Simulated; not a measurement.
# Si16O3: geometry relaxation (part 4 of 4)

Continued. System: Si16O3 (slab, 19 atoms in the cell). Method: DFT PBE+D3(BJ), scalar-relativistic, plane waves, PAW, no spin polarisation; cutoff 420 eV, 2×3×1 k-mesh, Gaussian smearing of 0.05 eV. The structure derives from an entry of the Crystallography Open Database. The input holds or restrains some coordinates. It belongs to a series of runs on one base structure; here: 1 O3 a cell, tilted, over a bridge Si-Si site.

Geometry of the input (Å; fractional positions):
```
7.6672  0.0000  0.0000
0.0000  5.4215  0.0000
0.0000  0.0000  25.4334
Si 0.2500  0.0000  0.3145
Si 0.7500  0.0000  0.3145
Si 0.5000  0.2500  0.3145
Si 0.0000  0.2500  0.3145
Si 0.5000  0.5000  0.3899
Si 0.0000  0.5000  0.3899
Si 0.7500  0.7500  0.3899
Si 0.2500  0.7500  0.3899
Si 0.7500  0.0037  0.4658
Si 0.2500  0.0037  0.4658
Si 0.0000  0.2463  0.4658
Si 0.5000  0.2463  0.4658
Si 0.0000  0.5081  0.5371
Si 0.5000  0.5081  0.5371
Si 0.2500  0.7419  0.5371
Si 0.7500  0.7419  0.5371
O  0.2647  0.8513  0.6803
O  0.3802  0.8164  0.6404
O  0.3750  0.6250  0.6142
```

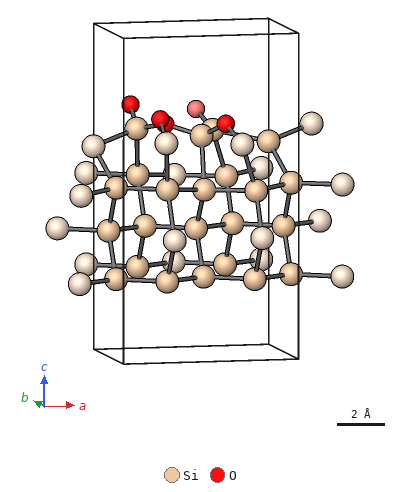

*The geometry at step 37 of the log (ball-and-stick view of the cell of the calculation, with the vacuum cut short, seen slightly off an axis; neighbours outside the cell are drawn fainter).*

**Trajectory as extended XYZ, continued**
```
19
Lattice="7.6672 0.0000 0.0000 0.0000 5.4215 0.0000 0.0000 0.0000 25.4334" Properties=species:S:1:pos:R:3:forces:R:3 step=22 energy=-11867.84852
Si    1.9168    0.0000    8.0000    0.0267   0.6020   0.3539
Si    5.7504    0.0000    8.0000   -0.0024   0.4305   0.2118
Si    3.8336    1.3554    8.0000    0.0111  -0.5789   0.1321
Si    0.0000    1.3554    8.0000   -0.0197  -0.4793   0.0561
Si    3.8336    2.7108    9.9168    0.1742   0.1166  -0.2214
Si    0.0000    2.7108    9.9168   -0.2025   0.0551  -0.1609
Si    5.7504    4.0661    9.9168    0.0936  -0.2204  -0.3098
Si    1.9168    4.0661    9.9168   -0.0808   0.0134   0.1150
Si    5.8055   -0.1385   11.9191    0.0007  -0.0144  -0.0258
Si    1.9403    0.0242   11.8658    0.0075   0.0106  -0.0006
Si   -0.0298    1.3367   11.8493   -0.0089  -0.0087  -0.0070
Si    3.9227    1.2521   11.7757    0.0059  -0.0181  -0.0028
Si   -0.5023    3.0587   13.3678   -0.0431   0.0380   0.0266
Si    4.0110    2.8625   13.4552   -0.0447  -0.0741   0.0243
Si    1.4645    4.1993   13.8134    0.2345   0.1190   0.2859
Si    5.4688    4.4867   14.1983   -0.0535   0.0092   0.0256
O     1.3340    5.2728   15.1044    0.2874   0.0391   0.1183
O     2.6519    5.5574   15.5573   -0.2424  -0.1139  -0.5356
O     2.5267    2.9604   14.1376   -0.1436   0.0742  -0.0851
19
Lattice="7.6672 0.0000 0.0000 0.0000 5.4215 0.0000 0.0000 0.0000 25.4334" Properties=species:S:1:pos:R:3:forces:R:3 step=27 energy=-11868.60916
Si    1.9168    0.0000    8.0000    0.0129   0.7114   0.3844
Si    5.7504    0.0000    8.0000    0.0213   0.4720   0.2075
Si    3.8336    1.3554    8.0000   -0.0091  -0.5529   0.0865
Si    0.0000    1.3554    8.0000   -0.0285  -0.6285   0.0499
Si    3.8336    2.7108    9.9168    0.2934   0.1541  -0.1127
Si    0.0000    2.7108    9.9168   -0.2767   0.0400  -0.1146
Si    5.7504    4.0661    9.9168    0.1154  -0.2032  -0.2995
Si    1.9168    4.0661    9.9168   -0.2282  -0.0730  -0.0013
Si    5.7988   -0.1616   11.9485   -0.0014  -0.0123  -0.0210
Si    1.8921    0.0905   11.7899   -0.0464  -0.0398  -0.0802
Si   -0.0787    1.4114   11.8962    0.0219   0.0135  -0.0030
Si    3.9069    1.2208   11.7473   -0.0305   0.1049  -0.1123
Si   -0.5196    3.2465   13.4171   -0.1355   0.1565   0.0830
Si    3.8581    2.5544   13.6565   -0.2338  -0.6807   0.1817
Si    1.5519    4.3797   13.7964   -0.0197   0.0108  -0.0725
Si    5.2251    4.3833   14.2157    0.1158  -0.0292   0.0821
O     1.6368    5.4942   15.0231   -0.0187   0.0874   0.1420
O     3.1363    5.6185   14.7095    0.3974   0.2572  -0.3238
O     2.3228    2.9266   14.0925    0.0483   0.2129  -0.0774
19
Lattice="7.6672 0.0000 0.0000 0.0000 5.4215 0.0000 0.0000 0.0000 25.4334" Properties=species:S:1:pos:R:3:forces:R:3 step=32 energy=-11870.85388
Si    1.9168    0.0000    8.0000    0.0671   0.6519   0.2523
Si    5.7504    0.0000    8.0000    0.0572   0.5095   0.0333
Si    3.8336    1.3554    8.0000   -0.0777  -0.6388   0.2764
Si    0.0000    1.3554    8.0000   -0.0554  -0.7180   0.2434
Si    3.8336    2.7108    9.9168    0.1733   0.3045  -0.3391
Si    0.0000    2.7108    9.9168   -0.2818   0.0284  -0.1756
Si    5.7504    4.0661    9.9168    0.1133   0.0130  -0.1202
Si    1.9168    4.0661    9.9168   -0.1082  -0.0765  -0.1195
Si    5.7702   -0.1523   11.9704    0.0134   0.0743  -0.0632
Si    1.8937    0.1124   11.7485    0.0400  -0.0654   0.0611
Si   -0.0769    1.4077   11.9064   -0.0330  -0.1267  -0.0255
Si    3.9002    1.2905   11.7411    0.0104  -0.0344   0.0066
Si   -0.4940    3.3290   13.3956    0.0394  -0.3082  -0.2376
Si    3.6919    2.1432   13.9322   -0.0783   0.0518   0.0955
Si    1.5815    4.4321   13.8153   -0.1047  -0.8615  -0.1454
Si    5.1531    4.1339   14.1449   -0.1691   0.5236  -0.3860
O     1.5455    5.5615   14.8711   -1.0054   0.5751   0.6166
O     3.8114    6.1058   14.5968    1.4427  -0.0303   0.2223
O     2.3045    2.9757   14.1960   -0.0429   0.1273  -0.1945
19
Lattice="7.6672 0.0000 0.0000 0.0000 5.4215 0.0000 0.0000 0.0000 25.4334" Properties=species:S:1:pos:R:3:forces:R:3 step=37 energy=-11872.18367
Si    1.9168    0.0000    8.0000    0.0455   0.8179   0.4625
Si    5.7504    0.0000    8.0000    0.0198   0.5805   0.1551
Si    3.8336    1.3554    8.0000   -0.0097  -0.5820   0.1860
Si    0.0000    1.3554    8.0000   -0.0333  -0.7146   0.1127
Si    3.8336    2.7108    9.9168   -0.1409   0.2647  -0.2078
Si    0.0000    2.7108    9.9168   -0.0632  -0.0492  -0.1442
Si    5.7504    4.0661    9.9168    0.0769  -0.4399  -0.3776
Si    1.9168    4.0661    9.9168    0.0090  -0.0559  -0.0231
Si    5.8083   -0.0179   11.7891    0.0371   0.0156  -0.0214
Si    1.9012   -0.1127   11.9613    0.0092   0.0768  -0.0384
Si    0.0159    1.4072   11.9155   -0.1195  -0.0825   0.0318
Si    3.8387    1.2534   11.7418   -0.0537   0.1872  -0.0045
Si   -0.5542    3.1579   13.5030    0.1282   0.1930  -0.0858
Si    3.9162    2.0511   13.9644    0.1943   0.1297  -0.4810
Si    1.5505    4.0565   14.1003    0.0044  -0.0549  -0.0230
Si    4.9984    4.5617   13.8932   -0.0840  -0.5472  -0.3125
O     1.5945    5.3463   14.9781    0.1353  -0.0995   0.0389
O     4.6338    6.0620   14.6201   -0.1381   0.5674   0.4177
O     2.4791    2.6862   14.4277   -0.0175  -0.2068   0.3134
19
Lattice="7.6672 0.0000 0.0000 0.0000 5.4215 0.0000 0.0000 0.0000 25.4334" Properties=species:S:1:pos:R:3:forces:R:3 step=43 energy=-11872.78303
Si    1.9168    0.0000    8.0000    0.0297   0.7131   0.3639
Si    5.7504    0.0000    8.0000   -0.1099   0.6766   0.2104
Si    3.8336    1.3554    8.0000    0.0329  -0.5310   0.0904
Si    0.0000    1.3554    8.0000    0.0024  -0.7041   0.1663
Si    3.8336    2.7108    9.9168   -0.3860   0.0653   0.1302
Si    0.0000    2.7108    9.9168   -0.0322   0.0870  -0.3233
Si    5.7504    4.0661    9.9168    0.3404  -0.4297  -0.4959
Si    1.9168    4.0661    9.9168   -0.1650   0.0280  -0.1664
Si    5.6523    0.0963   11.6898   -0.0636  -0.0035  -0.0088
Si    1.6559   -0.1444   11.9697   -0.0323   0.1121  -0.1747
Si   -0.0911    1.4930   11.9221   -0.0507  -0.0126  -0.0901
Si    3.6487    1.2535   11.8027    0.0628   0.0434   0.0821
Si    0.0589    3.4242   13.4456    0.3823   0.1223  -0.0505
Si    4.3476    1.9161   13.9797    0.0832  -0.1423   0.1000
Si    2.0132    3.6622   14.6800    0.4915   0.1875   0.5475
Si    5.5535    4.4723   13.7914   -0.1439   0.1093   0.0651
O     2.5121    5.0380   15.2073   -0.3693  -0.4266  -0.2400
O     5.2278    6.0023   14.5735   -0.0782   0.0876  -0.0947
O     3.0202    2.3610   14.8638    0.0052   0.0165  -0.1116
19
Lattice="7.6672 0.0000 0.0000 0.0000 5.4215 0.0000 0.0000 0.0000 25.4334" Properties=species:S:1:pos:R:3:forces:R:3 step=48 energy=-11872.99487
Si    1.9168    0.0000    8.0000    0.0290   0.7323   0.3003
Si    5.7504    0.0000    8.0000   -0.1297   0.7084   0.2295
Si    3.8336    1.3554    8.0000    0.0286  -0.5498   0.1223
Si    0.0000    1.3554    8.0000    0.0516  -0.7899   0.2022
Si    3.8336    2.7108    9.9168   -0.2335  -0.0272   0.3783
Si    0.0000    2.7108    9.9168    0.0392   0.2488  -0.5774
Si    5.7504    4.0661    9.9168    0.3606  -0.3403  -0.4774
Si    1.9168    4.0661    9.9168   -0.0917   0.0897  -0.2560
Si    5.8022    0.1034   11.6999    0.0091   0.0014  -0.0192
Si    1.8037   -0.0823   11.9265   -0.0068   0.0073  -0.0094
Si    0.0730    1.5350   11.9105   -0.0307  -0.0144   0.0322
Si    3.8178    1.2976   11.8854   -0.0137  -0.0417  -0.0241
Si    0.5676    3.6010   13.3510    0.0284  -0.0075   0.0109
Si    4.6774    1.9226   14.0462   -0.0748  -0.0286  -0.0224
Si    2.2993    3.5331   14.9443    0.0951  -0.1922   0.1332
Si    5.9164    4.4637   13.7954    0.0115   0.0675   0.0836
O     2.5526    4.8507   15.6914   -0.0910   0.1191   0.0066
O     5.5070    5.9682   14.5909   -0.0304  -0.0332  -0.0467
O     3.3764    2.2869   15.0093    0.0489   0.0504  -0.0663
19
Lattice="7.6672 0.0000 0.0000 0.0000 5.4215 0.0000 0.0000 0.0000 25.4334" Properties=species:S:1:pos:R:3:forces:R:3 step=53 energy=-11873.02170
Si    1.9168    0.0000    8.0000    0.0379   0.7166   0.2846
Si    5.7504    0.0000    8.0000   -0.1200   0.7264   0.2303
Si    3.8336    1.3554    8.0000    0.0219  -0.5469   0.1326
Si    0.0000    1.3554    8.0000    0.0382  -0.8044   0.1990
Si    3.8336    2.7108    9.9168   -0.2566  -0.0482   0.3801
Si    0.0000    2.7108    9.9168    0.0430   0.2129  -0.5273
Si    5.7504    4.0661    9.9168    0.3496  -0.3377  -0.4772
Si    1.9168    4.0661    9.9168   -0.1052   0.0880  -0.2229
Si    5.7842    0.0989   11.7030   -0.0047  -0.0029   0.0034
Si    1.7826   -0.0925   11.9341   -0.0041  -0.0019   0.0004
Si    0.0511    1.5300   11.9152   -0.0057  -0.0033   0.0023
Si    3.7910    1.2865   11.8815   -0.0009  -0.0001  -0.0173
Si    0.5668    3.5844   13.3828   -0.0172  -0.0054   0.0051
Si    4.6347    1.9227   14.0413    0.0152  -0.0001   0.0020
Si    2.1839    3.4267   15.0947    0.0177   0.0050  -0.0169
Si    5.9001    4.4570   13.7985   -0.0002  -0.0046  -0.0005
O     2.2026    4.6753   15.9886   -0.0066  -0.0031   0.0161
O     5.4252    5.9399   14.5872    0.0069  -0.0013  -0.0011
O     3.3736    2.2939   15.0524   -0.0092   0.0109   0.0073
```

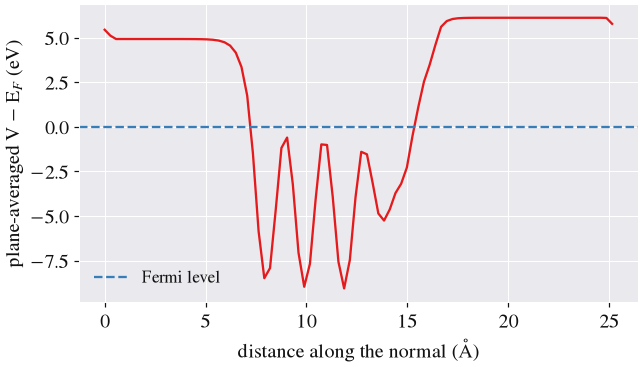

*Plane average of the electrostatic potential energy of an electron across the cell, from the Fermi level.*

The vacuum level lies 6.11 eV above the Fermi level on the upper side and 4.92 eV on the lower.

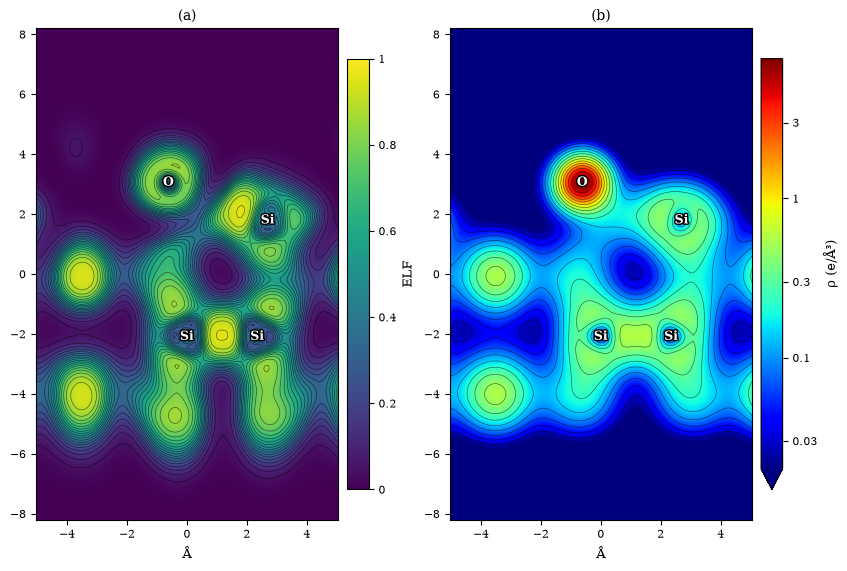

*(a) ELF; (b) valence pseudo-density on the (11̄0) plane of the calculation cell, a cut from vacuum to vacuum.*

The plane passes through Si and O nuclei. The density dies away to nearly zero in the vacuum. In a PAW calculation such maps are meaningful between the atoms, not at the nuclei.

**Summary**

```json
{"quantity": "outcome", "value": "converged under the restraints of the input"}
{"quantity": "electrons treated", "value": "82"}
{"quantity": "free energy", "value": "−11873.0217 eV"}
{"quantity": "work function, top face", "value": "6.11 eV"}
{"quantity": "work function, bottom face", "value": "4.92 eV"}
{"quantity": "Fermi energy", "value": "−1.708 eV"}
{"quantity": "gap on the k-point mesh", "value": "none (metallic)"}
{"quantity": "final volume", "value": "1057.21 Å³"}
{"quantity": "work function (upper face)", "value": "6.11 eV"}
{"quantity": "largest force (length of the vector) at the end, held atoms and coordinates included", "value": "0.830 eV/Å"}
{"quantity": "hardware", "value": "2 threads of AMD EPYC (Zen 3), 176 GiB of memory available, shared host"}
{"quantity": "wall time", "value": "15 min (CPU time 29 min)"}
{"quantity": "peak memory", "value": "1.2 GiB"}
```

**Notes**

Notes on the run: the exchange-correlation potential is rough where the density is thin.
